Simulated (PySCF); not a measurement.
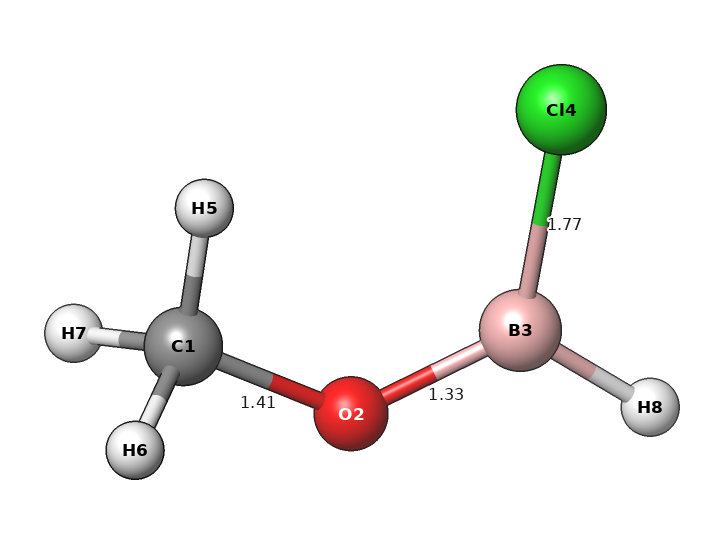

The numbers beside the sticks are distances in Å. Sticks don't show bond order. Computed geometry: PBE0-D3(BJ)/def2-SVP optimisation. No frequency run is at hand to confirm it as a minimum.

**Which of the marked bonds are single, double, triple or aromatic?**

C1–O2 single; O2–B3 single; B3–Cl4 single.

**Give the structure as SMILES.**

COBCl

Run time: the PBE0-D3(BJ)/def2-SVP geometry optimisation behind this (8 atoms in its input) took 11 s of wall time on one thread of Arm Neoverse V1, with a peak memory of 0.34 GiB. The host was shared, so the time is rough.
